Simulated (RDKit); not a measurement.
**Geometry relaxation of C2H6Si**

- system: C2H6Si, SMILES C1C[SiH2]1
- method: MMFF94 (RDKit 2026.09.1)

The geometry comes from this level: GFN2-xTB.

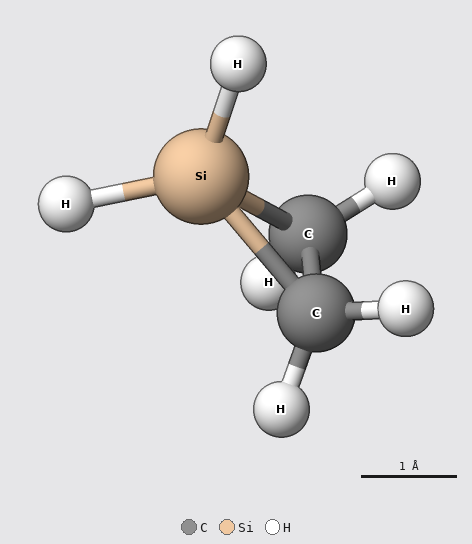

*The input geometry (ball-and-stick view, seen at a tilt).*

**Key numbers**

- outcome: converged
- total energy: −0.003401 hartree
- hardware: 1 thread of Arm Neoverse V1, 24 GiB of memory available, shared host
- peak memory: 0.074 GiB

**Input file (run.py)**
```python
import json
import numpy as np
from rdkit import Chem
from rdkit.Chem import AllChem
from rdkit.Chem import rdDetermineBonds

mol = Chem.MolFromXYZFile("mol.xyz")
rdDetermineBonds.DetermineBonds(mol, charge=0)
print("perceived SMILES:", Chem.MolToSmiles(Chem.RemoveHs(mol)))
symbols = [a.GetSymbol() for a in mol.GetAtoms()]
start = mol.GetConformer().GetPositions().copy()

props = AllChem.MMFFGetMoleculeProperties(mol, mmffVariant="MMFF94")
ff = AllChem.MMFFGetMoleculeForceField(mol, props)
e0 = ff.CalcEnergy()
print(f"start   E = {e0:.5f} kcal/mol")
path, flag, n = [], 1, 0
while flag and n < 2000:
    flag = ff.Minimize(maxIts=20, forceTol=0.0001)
    n += 20
    path.append((n, ff.CalcEnergy(), mol.GetConformer().GetPositions().tolist()))
    print(f"{n:5d}   E = {path[-1][1]:.5f} kcal/mol")
print("converged" if flag == 0 else "iteration limit reached")
final = mol.GetConformer().GetPositions()
for a, p in zip(symbols, final):
    print(f"{a:<2} {p[0]:11.5f} {p[1]:11.5f} {p[2]:11.5f}")
print(f"energy gained {e0 - path[-1][1]:.4f} kcal/mol")
json.dump(dict(symbols=symbols, start=start.tolist(), start_energy=e0, energy=path[-1][1], final=final.tolist(), path=path, success=flag == 0), open("results.json", "w"))
```

**File mol.xyz**
```
9

C     -0.255440    -0.160540    -0.905890
C      0.954690    -0.001760     0.025400
Si    -0.706290     0.164120     0.891330
H     -0.393730    -1.142250    -1.336620
H     -0.384700     0.615890    -1.646470
H      1.557620    -0.887590     0.167840
H      1.570860     0.869600    -0.147000
H     -1.165180     1.490760     1.257530
H     -1.177820    -0.948230     1.693880
```

Launch command:
```bash
python run.py
```

**Log**
```
perceived SMILES: C1C[SiH2]1
start   E = 1.67295 kcal/mol
   20   E = -1.97805 kcal/mol
   40   E = -2.08926 kcal/mol
   60   E = -2.13415 kcal/mol
   80   E = -2.13417 kcal/mol
converged
C     -0.21289    -0.15168    -0.87068
C      0.99472    -0.00876    -0.01317
Si    -0.55064     0.17176     0.95678
H     -0.50704    -1.13854    -1.19942
H     -0.49533     0.66752    -1.51691
H      1.58141    -0.89537     0.19481
H      1.59297     0.88817    -0.11873
H     -1.19337     1.50236     1.06060
H     -1.20982    -1.03546     1.50672
energy gained 3.8071 kcal/mol
```

**Trajectory as extended XYZ (Å, eV, eV/Å), 4 frames, from step=20 to step=80**
```
9
Properties=species:S:1:pos:R:3 step=20 energy=-0.08578
C    -0.2210   -0.1600   -0.9118
C     0.9545   -0.0071   -0.0057
Si   -0.6719    0.1552    0.8574
H    -0.4645   -1.1474   -1.2803
H    -0.4544    0.6452   -1.5952
H     1.5270   -0.8912    0.2457
H     1.5342    0.9044   -0.0711
H    -1.0937    1.5437    1.1506
H    -1.1102   -1.0426    1.6103
9
Properties=species:S:1:pos:R:3 step=40 energy=-0.09060
C    -0.2187   -0.1532   -0.8758
C     0.9904   -0.0064   -0.0133
Si   -0.5680    0.1718    0.9377
H    -0.5005   -1.1446   -1.2101
H    -0.4918    0.6641   -1.5316
H     1.5716   -0.8939    0.2014
H     1.5940    0.8875   -0.1092
H    -1.1841    1.5194    1.0802
H    -1.1930   -1.0447    1.5208
9
Properties=species:S:1:pos:R:3 step=60 energy=-0.09255
C    -0.2128   -0.1517   -0.8707
C     0.9947   -0.0087   -0.0131
Si   -0.5505    0.1717    0.9570
H    -0.5072   -1.1385   -1.1994
H    -0.4953    0.6674   -1.5170
H     1.5815   -0.8953    0.1950
H     1.5931    0.8881   -0.1190
H    -1.1935    1.5024    1.0607
H    -1.2099   -1.0355    1.5064
9
Properties=species:S:1:pos:R:3 step=80 energy=-0.09255
C    -0.2129   -0.1517   -0.8707
C     0.9947   -0.0088   -0.0132
Si   -0.5506    0.1718    0.9568
H    -0.5070   -1.1385   -1.1994
H    -0.4953    0.6675   -1.5169
H     1.5814   -0.8954    0.1948
H     1.5930    0.8882   -0.1187
H    -1.1934    1.5024    1.0606
H    -1.2098   -1.0355    1.5067
```

The RDKit run behind this (9 atoms in its input) took 0.22 s on one thread of Arm Neoverse V1. The machine was shared with other jobs.
